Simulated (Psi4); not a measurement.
**C$_{2}$H$_{6}$AlClO: single-point calculation**

System: C$_{2}$H$_{6}$AlClO.
Method: r2SCAN/def2-SVP, RKS (Psi4 1.11).

The geometry comes from this level: PBE0-D4/def2-TZVP.

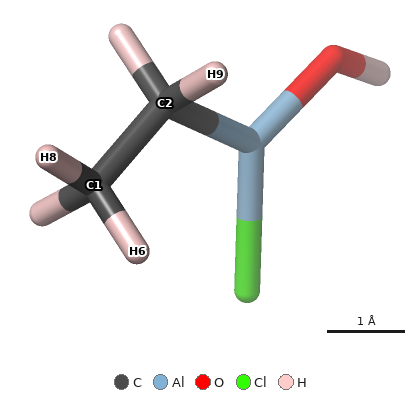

Figure 1. The structure (stick view, seen at a tilt; atoms are numbered from 1 in the order of the input). Sticks mark near contacts.

Input file (job.py)
```python
import psi4

psi4.set_memory('1600 MB')
psi4.set_num_threads(1)
psi4.set_output_file('psi4.out', False)

m = psi4.geometry("""
0 1
C     -0.715800    -0.198300    -1.511900
C     -0.078900    -0.757500    -0.240900
Al     0.497300     0.549600     1.073200
O      1.222600     0.046400     2.513800
Cl     0.243300     2.616300     0.754300
H     -0.030700     0.459000    -2.052600
H     -1.608200     0.392300    -1.291500
H     -1.013100    -0.996400    -2.198100
H      0.794100    -1.375300    -0.485300
H     -0.768200    -1.442900     0.267700
H      1.523100     0.649800     3.191600
symmetry c1
""")

psi4.set_options({
    'basis': 'def2-SVP',
    'reference': 'rks',
    'scf_type': 'df',
    'orbital_optimizer_package': 'ooo',
})

result, w = psi4.energy('r2scan', return_wfn=True)
print('E =', round(result, 9))
```

Launched with:
```bash
python job.py
```

The program's output
```
Psi4 1.11 release

   => Loading Basis Set <=

    Name: DEF2-SVP
    Role: ORBITAL
    Keyword: BASIS

         ---------------------------------------------------------
                                   SCF
                              RKS Reference
                        1 Threads,   1525 MiB Core
         ---------------------------------------------------------

  ==> Geometry <==

    Molecular point group: c1
    Full point group: C1

    Geometry (in Angstrom), charge = 0, multiplicity = 1:

       Center              X                  Y                   Z               Mass
    ------------   -----------------  -----------------  -----------------  -----------------
         C           -1.001312996087    -1.061871399534    -2.177871019577    12.000000000000
         C           -0.364412996087    -1.621071399534    -0.906871019577    12.000000000000
         AL           0.211787003913    -0.313971399534     0.407228980423    26.981538530000
         O            0.937087003913    -0.817171399534     1.847828980423    15.994914619570
         CL          -0.042212996087     1.752728600466     0.088328980423    34.968852682000
         H           -0.316212996087    -0.404571399534    -2.718571019577     1.007825032230
         H           -1.893712996087    -0.471271399534    -1.957471019577     1.007825032230
         H           -1.298612996087    -1.859971399534    -2.864071019577     1.007825032230
         H            0.508587003913    -2.238871399534    -1.151271019577     1.007825032230
         H           -1.053712996087    -2.306471399534    -0.398271019577     1.007825032230
         H            1.237587003913    -0.213771399534     2.525628980423     1.007825032230

  Running in c1 symmetry.

  Rotational constants: A =      0.10998  B =      0.07632  C =      0.04580 [cm^-1]
  Rotational constants: A =   3297.21698  B =   2287.92497  C =   1373.19597 [MHz]
  Nuclear repulsion =  265.325622577204285

  Charge       = 0
  Multiplicity = 1
  Electrons    = 56
  Nalpha       = 28
  Nbeta        = 28

  ==> Algorithm <==

  SCF Algorithm Type is DF.
  DIIS enabled.
  MOM disabled.
  Fractional occupation disabled.
  Guess Type is SAD.
  Energy threshold   = 1.00e-06
  Density threshold  = 1.00e-06
  Integral threshold = 1.00e-12

  ==> Primary Basis <==

  Basis Set: DEF2-SVP
    Blend: DEF2-SVP
    Number of shells: 52
    Number of basis functions: 108
    Number of Cartesian functions: 113
    Spherical Harmonics?: true
    Max angular momentum: 2

  ==> DFT Potential <==

   => LibXC <=

    Version 7.1.2

   => Composite Functional: R2SCAN <=

    r2SCAN Meta-GGA XC Functional  (0.1021/acs.jpclett.0c02405)

    Deriv               =              1
    GGA                 =           TRUE
    Meta                =           TRUE

    Exchange Hybrid     =          FALSE
    MP2 Hybrid          =          FALSE

   => Exchange Functionals <=

    1.0000   XC_MGGA_X_R2SCAN

   => Correlation Functionals <=

    1.0000   XC_MGGA_C_R2SCAN

   => LibXC Density Thresholds  <==

    XC_MGGA_C_R2SCAN:  1.00E-15
    XC_MGGA_X_R2SCAN:  1.00E-11

   => Molecular Quadrature <=

    Radial Scheme          =       TREUTLER
    Pruning Scheme         =           NONE
    Nuclear Scheme         =       TREUTLER

    Blocking Scheme        =         OCTREE
    BS radius alpha        =              1
    Pruning alpha          =              1
    Radial Points          =             75
    Spherical Points       =            302
    Total Points           =         236147
    Total Blocks           =           1800
    Max Points             =            256
    Max Functions          =            105
    Weights Tolerance      =       1.00E-15

   => Loading Basis Set <=

    Name: (DEF2-SVP AUX)
    Role: JKFIT
    Keyword: DF_BASIS_SCF

  ==> Integral Setup <==

  DFHelper Memory: AOs need 0.053 GiB; user supplied 0.053 GiB.
  SCF_SUBTYPE=INCORE selected. In-core MEM_DF algorithm will be used.
  Using in-core AOs.

  ==> MemDFJK: Density-Fitted J/K Matrices <==

    J tasked:                   Yes
    K tasked:                    No
    wK tasked:                   No
    Memory [MiB]:                54
    Algorithm:                 Core
    Schwarz Cutoff:           1E-12
    Mask sparsity (%):       6.4129
    Fitting Condition:        1E-10

   => Auxiliary Basis Set <=

  Basis Set: (DEF2-SVP AUX)
    Blend: DEF2-UNIVERSAL-JKFIT
    Number of shells: 187
    Number of basis functions: 591
    Number of Cartesian functions: 701
    Spherical Harmonics?: true
    Max angular momentum: 4

  Cached 50.0% of DFT collocation blocks in 0.649 [GiB].

  Minimum eigenvalue in the overlap matrix is 3.9875095648E-03.
  Reciprocal condition number of the overlap matrix is 6.5602825764E-04.
    Using symmetric orthogonalization.

  ==> Pre-Iterations <==

  SCF Guess: Superposition of Atomic Densities via on-the-fly atomic UHF (no occupation information).

   -------------------------
    Irrep   Nso     Nmo
   -------------------------
     A        108     108
   -------------------------
    Total     108     108
   -------------------------

  ==> Iterations <==

                           Total Energy        Delta E     RMS |[F,P]|

   @DF-RKS iter SAD:  -856.62604300156750   -8.56626e+02   0.00000e+00
   @DF-RKS iter   1:  -856.75332351527993   -8.56753e+02   1.01611e-02 ADIIS+DIIS
   @DF-RKS iter   2:  -856.75332351527993    0.00000e+00   1.75536e-02 EDIIS+DIIS
   @DF-RKS iter   3:  -857.26591503471411   -5.12592e-01   3.48199e-03 EDIIS+DIIS
   @DF-RKS iter   4:  -857.32569834106312   -5.97833e-02   1.05277e-03 ADIIS+DIIS
   @DF-RKS iter   5:  -857.33169333731951   -5.99500e-03   3.56003e-04 ADIIS+DIIS
   @DF-RKS iter   6:  -857.33244911987333   -7.55783e-04   8.43136e-05 ADIIS+DIIS
   @DF-RKS iter   7:  -857.33248194143812   -3.28216e-05   3.56035e-05 DIIS
   @DF-RKS iter   8:  -857.33248982542864   -7.88399e-06   7.02056e-06 DIIS
   @DF-RKS iter   9:  -857.33249005783387   -2.32405e-07   3.21207e-06 DIIS
   @DF-RKS iter  10:  -857.33249010981262   -5.19788e-08   1.21155e-06 DIIS
   @DF-RKS iter  11:  -857.33249011676537   -6.95275e-09   3.09497e-07 Converged
  Energy and wave function converged.

  ==> Post-Iterations <==

   Electrons on quadrature grid:
      Ntotal   =   56.0001037966 ; deviation = 1.038e-04

    Orbital Energies [Eh]
    ---------------------

    Doubly Occupied:

       1A   -101.147815     2A    -55.768263     3A    -18.948816
       4A    -10.043261     5A    -10.034742     6A     -9.348042
       7A     -7.094552     8A     -7.090902     9A     -7.090265
      10A     -4.082052    11A     -2.626741    12A     -2.621840
      13A     -2.617478    14A     -0.924443    15A     -0.759364
      16A     -0.710615    17A     -0.573211    18A     -0.467832
      19A     -0.408938    20A     -0.396029    21A     -0.363510
      22A     -0.344124    23A     -0.317745    24A     -0.309524
      25A     -0.303301    26A     -0.284827    27A     -0.284395
      28A     -0.257561

    Virtual:

      29A     -0.016244    30A     -0.013267    31A      0.053939
      32A      0.094513    33A      0.109334    34A      0.120236
      35A      0.135704    36A      0.157040    37A      0.161507
      38A      0.170211    39A      0.184407    40A      0.225677
      41A      0.326684    42A      0.333615    43A      0.363390
      44A      0.386498    45A      0.405400    46A      0.443053
      47A      0.467580    48A      0.487162    49A      0.499523
      50A      0.566862    51A      0.620173    52A      0.654994
      53A      0.683989    54A      0.686930    55A      0.697680
      56A      0.700848    57A      0.701360    58A      0.712923
      59A      0.718343    60A      0.731354    61A      0.754277
      62A      0.777159    63A      0.782705    64A      0.826986
      65A      0.845100    66A      0.875319    67A      0.952362
      68A      0.958658    69A      0.961213    70A      1.019808
      71A      1.071314    72A      1.096926    73A      1.144113
      74A      1.215944    75A      1.267837    76A      1.301998
      77A      1.358397    78A      1.370499    79A      1.502471
      80A      1.551086    81A      1.567671    82A      1.756742
      83A      1.761126    84A      1.776681    85A      1.821497
      86A      1.823751    87A      1.855707    88A      1.896402
      89A      1.944272    90A      1.958070    91A      2.098849
      92A      2.247423    93A      2.265376    94A      2.296586
      95A      2.419984    96A      2.483723    97A      2.554425
      98A      2.601720    99A      2.701307   100A      2.780878
     101A      2.868739   102A      2.902447   103A      2.987459
     104A      3.001603   105A      3.030054   106A      3.096208
     107A      3.165316   108A      3.769118

    Final Occupation by Irrep:
              A
    DOCC [    28 ]
    NA   [    28 ]
    NB   [    28 ]

  @DF-RKS Final Energy:  -857.33249011675923

   => Energetics <=

    Nuclear Repulsion Energy =            265.3256225772042853
    One-Electron Energy =               -1710.9921156036430148
    Two-Electron Energy =                 656.8956592601853117
    DFT Exchange-Correlation Energy =     -68.5616563505058423
    Empirical Dispersion Energy =           0.0000000000000000
    VV10 Nonlocal Energy =                  0.0000000000000000
    Total Energy =                       -857.3324901167592316

Computation Completed

Properties will be evaluated at   0.000000,   0.000000,   0.000000 [a0]

Properties computed using the SCF density matrix

 Multipole Moments:

 ------------------------------------------------------------------------------------
     Multipole            Electronic (a.u.)      Nuclear  (a.u.)        Total (a.u.)
 ------------------------------------------------------------------------------------

 L = 1.  Multiply by 2.5417464519 to convert [e a0] to [Debye]
 Dipole X            :          2.8646375           -2.7932567            0.0713808
 Dipole Y            :          8.0704688           -8.3435157           -0.2730469
 Dipole Z            :          6.7251441           -6.6032267            0.1219174
 Magnitude           :                                                    0.3074307

 ------------------------------------------------------------------------------------

	total time  =         15 seconds =       0.25 minutes
```

Standard output
```
E = -857.332490117
```

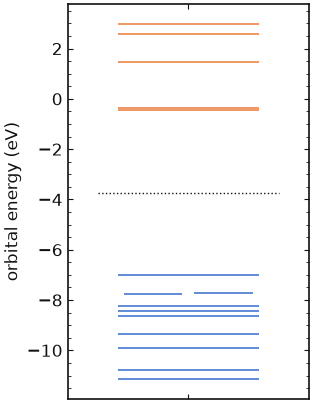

Figure 2. Orbital energies near the frontier; the dotted line parts filled from empty levels, and levels within 0.02 eV of each other stand side by side. Highest filled −7.01 eV, lowest empty −0.44 eV, 6.57 eV apart.

Results in brief

| quantity | value |
| --- | --- |
| outcome | converged |
| total energy | −857.332490 hartree |
| basis functions | 108 |
| HOMO | −7.01 eV |
| LUMO | −0.44 eV |
| dipole moment | 0.78 D |
| hardware | 1 thread of Intel Xeon (Granite Rapids), 176 GiB of memory available, shared host |
| wall time | 16 s |
| peak memory | 0.91 GiB |
